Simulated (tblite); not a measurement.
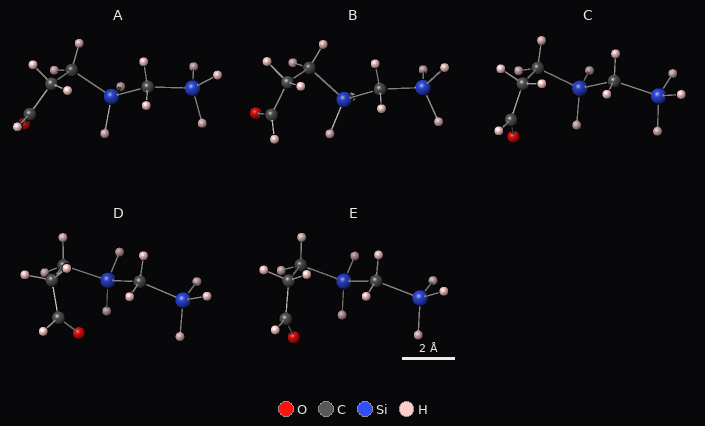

5 geometries from one relaxation of C4H12OSi2, in shuffled order. The picture is a ball-and-stick view, seen at a tilt.

These are results of GFN2-xTB geometry optimisation, gas phase (tblite 0.8.0), not measurements. 

Question: Put them in the order of the run, from the start to the converged end.

Answer: B, A, C, E, D. They are steps 0, 50, 134, 183, 221, at +0.642 eV, +0.118 eV, +0.062 eV, +0.045 eV relative to the last. After 221 geometry steps the energy has fallen by 0.642 eV. The atom that moves furthest after the best rigid fit is the O atom (2.60 Å). By element the largest moves are O 2.60 Å, H 1.77 Å, C 1.05 Å, Si 0.78 Å. Near-neighbour distances that change, for instance: O–Si 3.480 → 2.698 Å, C–Si 1.840 → 1.900 Å, C–H 1.148 → 1.094 Å, H–Si 1.443 → 1.480 Å. Among the angles between lasting bonds that change: C–Si–H 115.8° → 105.9°, C–C–H 104.0° → 112.3°, C–Si–H 106.2° → 113.0°. Among other motions, groups turn about C–C by about 80°, C–Si by about 60°, C–Si by about 55°.

Cost: the GFN2-xTB geometry optimisation behind this (19 atoms in its input) took 2.9 s on one thread of Arm Neoverse N1, with a peak memory of 0.18 GiB. The host was shared with other jobs.
